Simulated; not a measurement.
Run report: BaZrO$_{3}$, single-point calculation

- system: BaZrO$_{3}$ (Pm-3m, 5 atoms in the cell)
- method: DFT, PBE, plane waves, PAW, no spin polarisation

The structure was built on a prototype by a generator; it need not be a known phase. Figures and captions count atoms from 1; the log counts them from 0 in places.

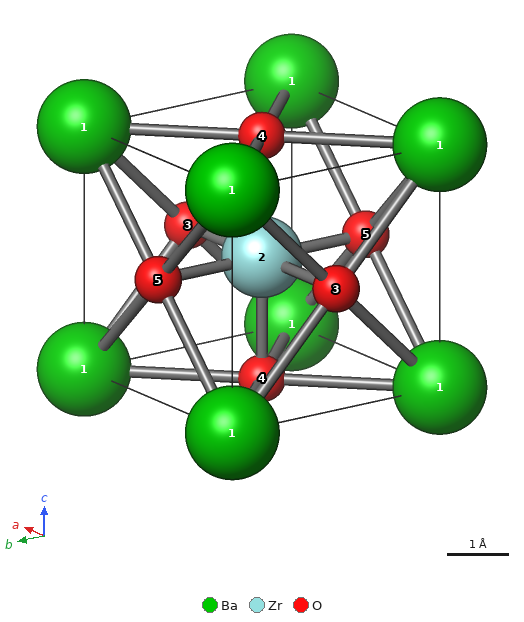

The input geometry (ball-and-stick view of the cell of the calculation, seen at an oblique angle; atoms are numbered from 1 in the order of the input). An atom can appear more than once, as a periodic image.

The input:
```yaml
crystal:
  lattice:
    - [4.1815040793, 0.0, 0.0]
    - [0.0, 4.1815040793, 0.0]
    - [0.0, 0.0, 4.1815040793]
  atoms:
    - { symbol: Ba, position: [0.0, 0.0, 0.0] }
    - { symbol: Zr, position: [0.5, 0.5, 0.5] }
    - { symbol: O, position: [0.0, 0.5, 0.5] }
    - { symbol: O, position: [0.5, 0.5, 0.0] }
    - { symbol: O, position: [0.5, 0.0, 0.5] }
  symmetry: { detect: false }
basis:
  ecutwfc: 420
  ecutrho_ratio: 4
kpoints:
  mp_grid: { grid: [6, 6, 6] }
hamiltonian:
  xc: pbe
scf:
  occupations: { method: gaussian, width: 0.05 }
output:
  forces: true
  stress: true
  write_density: true
  write_potential: true
  elf: true
  volumetric_format: npy
accuracy: high
```

Launch command:
```bash
dft run input.yaml --threads 4 --pin off --max-ram 8192MiB --backend cpu --events-out ev --progress --plain --runs-dir out
```

What the program printed:
```
Engine: dft, aarch64-unknown-linux-gnu
Pseudopotentials: kind: paw
Pseudopotential: Ba, paw, valence charge 10, recommended cutoff 420 eV (normal), Ba.paw
Pseudopotential: Zr, paw, valence charge 12, recommended cutoff 420 eV (normal), Zr.paw
Pseudopotential: O, paw, valence charge 6, recommended cutoff 420 eV (normal), O.paw
Functional definition: PBE
  parameter kappa = 0.804
  parameter beta = 0.06672455060314922
  exchange = pbe_x(kappa = kappa, mu = beta*pi^2/3)
  correlation = pbe_c(beta = beta)
Crystal: 5 atoms, lattice volume = 73.113 Å³
Basis set: ecut = 420 eV, 1365 PW (Γ), exchange–correlation on 64×64×64 points (8 copies of the dense FFT grid, shifted against one another)
Bands: 25, of which v1, the nominal top of the filled ones, is band 20 counted from 1 (19 counted from 0)
Symmetry: 1 space group operations
k-points: 112 of 216 (time reversal used)
Non-local potential: Ba, projectors of the file, l = 0: 3, l = 1: 2, l = 2: 2, l = 3: 2
Non-local potential: Zr, projectors of the file, l = 0: 3, l = 1: 2, l = 2: 2, l = 3: 2
Non-local potential: O, projectors of the file, l = 0: 2, l = 1: 2, l = 2: 1
PAW form: soft (Blöchl's): semilocal exchange-correlation on the pseudo side does not see the compensation charge
PAW one-centre angular grid: Ba, 194 points (default); XC on 64 Gauss nodes
PAW one-centre angular grid: Zr, 590 points (default); XC on 64 Gauss nodes
PAW one-centre angular grid: O, 110 points (default); XC on 64 Gauss nodes
Initial density: superposition of atomic densities (neutral atoms: chi_scale 0, normalization atom), corrected by the library's trained network
Initial wavefunctions: pseudopotential atomic-orbital guess
Functional: x = pbe(κ = 0.804, μ = 0.2195149727645171), c = pbe(β = 0.06672455060314922)
SCF iter   1: F=—  HF=-11844.655990 eV  |F-HF|=—  |Δ(HF+E_count)|=         —  Δρ=8.34e-4  dr2=2.34e-4  ethr=1.77e-3  ⟨swp⟩=6.8  Hψ=14659  notcnv=0
preconditioner: auto → Resta (q_TF=auto, 2.467 Å⁻¹)  ε∞=3.7  [insulator: Δε(μ)=3.243 eV  Ē_g=16.169 eV  σ=0.050 eV  W_gap=1.00  n_scr=18 (ndim 8)  ℏωp=26.8 eV  f_vac=0.000  D(μ)=0.00/eV (n_scr^D=0)  ε∞_Penn≈3.7]
SCF iter   2: F=—  HF=-11844.655915 eV  |F-HF|=—  |Δ(HF+E_count)|=   7.45e-5  Δρ=4.51e-4  dr2=7.11e-5  ethr=5.86e-7  ⟨swp⟩=2.7  Hψ=6025  notcnv=0  defer=3
SCF iter   3: F=—  HF=-11844.656042 eV  |F-HF|=—  |Δ(HF+E_count)|=   1.27e-4  Δρ=3.69e-4  dr2=7.39e-5  ethr=1.78e-7  ⟨swp⟩=2.0  Hψ=4508  notcnv=0  defer=9
SCF iter   4: F=—  HF=-11844.656029 eV  |F-HF|=—  |Δ(HF+E_count)|=   1.30e-5  Δρ=7.60e-5  dr2=1.49e-6  ethr=1.78e-7  ⟨swp⟩=2.0  Hψ=4178  notcnv=0  defer=3
SCF iter   5: F=—  HF=-11844.656032 eV  |F-HF|=—  |Δ(HF+E_count)|=   3.29e-6  Δρ=1.62e-5  dr2=1.93e-7  ethr=3.72e-9  ⟨swp⟩=2.3  Hψ=5037  notcnv=0  defer=3
iter 6 met the thresholds in force, and the SCF goes on for the forces or the stress (scf.convergence.dr2_threshold)
SCF iter   6: F=-11844.656032 eV  HF=-11844.656032 eV  |F-HF|=3.56e-8  |Δ(HF+E_count)|=   3.84e-9  Δρ=7.65e-6  dr2=4.37e-8  ethr=2.50e-10  ⟨swp⟩=12.2  Hψ=21190  notcnv=0
SCF iter   7: F=—  HF=-11844.656032 eV  |F-HF|=—  |Δ(HF+E_count)|=   7.31e-9  Δρ=3.47e-6  dr2=1.06e-8  ethr=1.09e-10  ⟨swp⟩=2.0  Hψ=4023  notcnv=0
SCF iter   8: F=—  HF=-11844.656032 eV  |F-HF|=—  |Δ(HF+E_count)|=   1.84e-9  Δρ=7.40e-7  dr2=5.20e-10  ethr=2.64e-11  ⟨swp⟩=2.0  Hψ=3663  notcnv=0
SCF iter   9: F=-11844.656032 eV  HF=-11844.656032 eV  |F-HF|=9.09e-12  |Δ(HF+E_count)|=  5.46e-11  Δρ=1.20e-7  dr2=1.16e-11  ethr=1.00e-12  ⟨swp⟩=4.5  Hψ=14202  notcnv=0
SCF 1 converged in 9 iterations: F = -11844.656032 eV  dr2 = 1.16e-11
  greatest PAW one-centre occupation: 0.995 electrons in one spin orbital (limit 2), on the Zr atom at site 1 (counted from 0), in its partial waves of l = 0
```

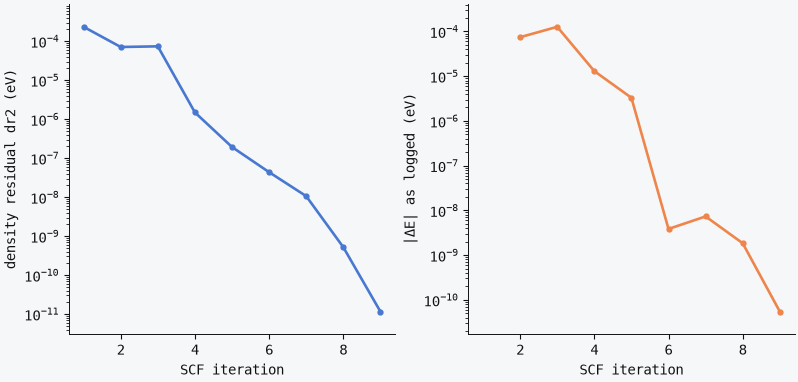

Convergence of the self-consistent field: density residual dr2 and size of the energy change against the SCF iteration. The residual falls almost steadily, with no more than small rises.

```
SCF converged after 9 iterations
Free energy (F): -11844.656032 eV
Harris-Foulkes:  -11844.656032 eV  (|F-HF|=9.09e-12)
Internal energy: -11844.656032 eV  (E = F + TS)
E sigma→0 (E₀):  -11844.656032 eV
Fermi energy:    11.551260 eV
--- Per-component energies (eV) ---
  E_band       = -86.903417
  E_kinetic    = 1034.940811
  E_local      = -1932.289983  (includes V_loc(G=0)·N_el)
  E_nonlocal   = 276.027015
  E_hartree    = 685.862614
  E_xc         = -556.573659
  E_vxc        = -616.152076  (∫ρ·V_xc dr)
  E_paw        = -8652.516818  (= ΣΔE_a)
  E_vpaw       = -221.161714  (= ΣTr[D̂ρ^β])
  E_aug_tail   = 0.007401  (compensation charges beyond the density's cutoff)
  E_ewald      = -2700.113413
  E_smearing   = -0.000000  (= −TS)
  E_closure    = 0.000000  (closes the sum)
  Σ components = -11844.656032   (vs F -11844.656032, Δ=0.00e0)
--- Forces (eV/Å), atoms counted from 1 ---
  atom   1  Ba    -0.00000001     0.00000003    -0.00000001
  atom   2  Zr     0.00000002    -0.00000007     0.00000003
  atom   3  O     -0.00000000     0.00000000    -0.00000000
  atom   4  O     -0.00000000     0.00000000    -0.00000000
  atom   5  O     -0.00000000     0.00000001    -0.00000000
  max |Σ_I F_I| component: 2.88e-8 eV/Å
--- Stress (GPa, compression-positive) ---
        5.247113      -0.000000      -0.000000
       -0.000000       5.247112       0.000000
       -0.000000       0.000000       5.247111
  P = ⅓ Tr σ = 5.2471 GPa (52.471 kbar)
--- Band table (eV; the first three rows and the last of 112) ---
  k-point 0: bands = ["-37.0103", "-15.2260", "-15.1860", "-15.1860", "-15.1860", "-6.4250", "-6.1554", "-6.1554", "-0.3742", "-0.3742", "-0.3742", "8.5081", "8.5081", "8.5081", "8.9150", "8.9150", "8.9150", "9.7361", "9.7361", "9.7361", "13.1796", "13.1796", "13.1796", "14.6838", "14.6838"]
  k-point 1: bands = ["-37.0095", "-15.3545", "-15.1842", "-15.1842", "-15.1073", "-6.4344", "-6.1499", "-5.9627", "-0.3564", "-0.3564", "-0.3227", "8.0601", "8.4147", "8.4147", "8.6770", "8.6770", "8.7312", "9.0826", "9.6502", "9.6502", "13.2620", "13.7825", "13.7825", "15.1017", "15.1176"]
  k-point 2: bands = ["-37.0078", "-15.5071", "-15.1805", "-15.1805", "-15.0485", "-6.5441", "-6.1387", "-5.4520", "-0.3203", "-0.3203", "-0.2207", "6.8955", "8.1824", "8.1824", "8.3237", "8.3237", "8.3923", "8.4111", "9.5443", "9.5443", "13.4464", "14.9961", "14.9961", "15.9764", "16.1056"]
  k-point 111: bands = ["-37.0007", "-15.4261", "-15.4261", "-15.4261", "-15.0902", "-5.1907", "-5.1907", "-5.1907", "-0.8806", "-0.8806", "-0.8806", "6.1968", "6.1968", "6.4561", "7.4282", "7.4282", "7.4282", "9.9230", "9.9230", "9.9230", "16.0223", "16.0223", "16.0223", "16.9831", "16.9831"]
```

File rho_z.tsv:
```
# z_ang	rho[e/angstrom^3]
# format = dft-planar-average/11
# lattice	4.181504079	0.000000000	0.000000000
# lattice	0.000000000	4.181504079	0.000000000
# lattice	0.000000000	0.000000000	4.181504079
# sites	5
# site	56	0.000000000	0.000000000	0.000000000
# site	40	2.090752040	2.090752040	2.090752040
# site	8	0.000000000	2.090752040	2.090752040
# site	8	2.090752040	2.090752040	0.000000000
# site	8	2.090752040	0.000000000	2.090752040
0.000000	6.812115e-1
0.130672	6.598485e-1
0.261344	5.992898e-1
0.392016	5.126102e-1
0.522688	4.200085e-1
0.653360	3.358679e-1
0.784032	2.653924e-1
0.914704	2.146155e-1
1.045376	1.923245e-1
1.176048	2.082230e-1
1.306720	2.739597e-1
1.437392	3.999696e-1
1.568064	5.907015e-1
1.698736	8.278278e-1
1.829408	1.057394e0
1.960080	1.217794e0
2.090752	1.274160e0
2.221424	1.217794e0
2.352096	1.057394e0
2.482768	8.278278e-1
2.613440	5.907015e-1
2.744112	3.999696e-1
2.874784	2.739597e-1
3.005456	2.082230e-1
3.136128	1.923245e-1
3.266800	2.146155e-1
3.397472	2.653924e-1
3.528144	3.358679e-1
3.658816	4.200085e-1
3.789488	5.126102e-1
3.920160	5.992898e-1
4.050832	6.598485e-1
```

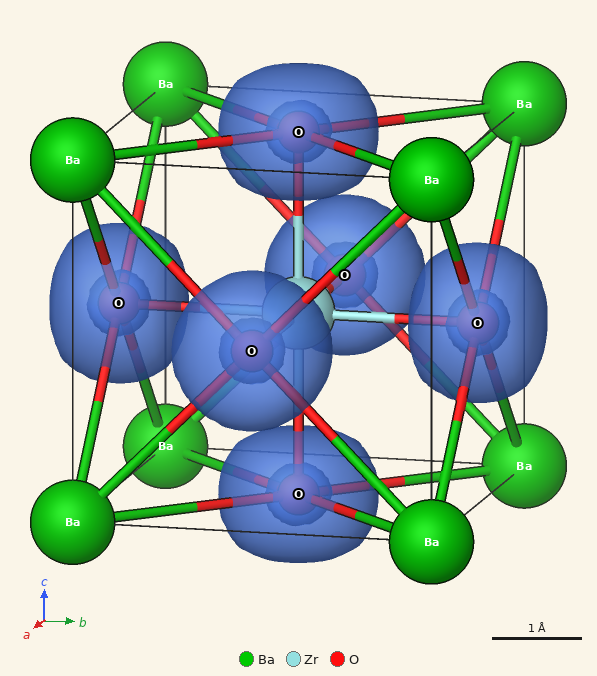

Isosurface of the ELF at 0.7 (blue), seen slightly off an axis. Core shells and regions of very low density are left out. Sticks mark near contacts. The outline is the cell set on symmetry axes. Values along the shortest contacts: Zr–O (2.09 Å): the ELF peaks at about 0.85 in the valence shell of O, 0.6 Å from its nucleus, and drops to about 0.20 between the two atoms. The fields are those of the smooth PAW valence density.

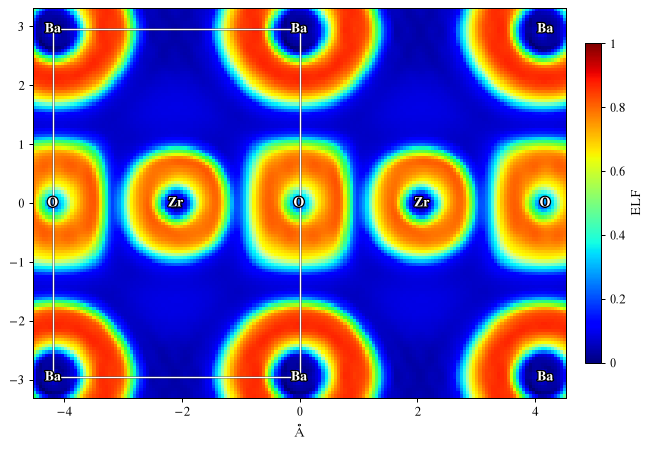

Electron localisation function on the (110) plane of the conventional cell. Atoms in the plane: Ba, Zr and O. Zr–O (2.09 Å): the ELF peaks at about 0.85 in the valence shell of O, 0.6 Å from its nucleus, and drops to about 0.20 between the two atoms. Ba–O (2.96 Å): the ELF is about 0.10 at the midpoint (a largely ionic contact). The strong features right at Ba and Zr lie inside the PAW spheres (semicore, d or f shells) and say nothing about bonding.

Key numbers:

```tsv
quantity	value
outcome	converged
space group (tolerance 0.01 Å)	Pm-3m (221)
electrons treated	40
free energy	−11844.6560 eV
Fermi energy	11.551 eV
gap on the k-point mesh	3.26 eV
pressure	5.25 GPa
largest force (length of the vector)	under 0.001 eV/Å
hardware	4 threads of Arm Neoverse N1, 24 GiB of memory available, shared host
wall time	15 s (CPU time 59 s)
peak memory	0.48 GiB
```

Notes:

Settings chosen away from the usual ones: crystal.symmetry = {"detect": false}, accuracy = "high". The cell is under a pressure of 5.2 GPa at this level, so it is not at its equilibrium volume.
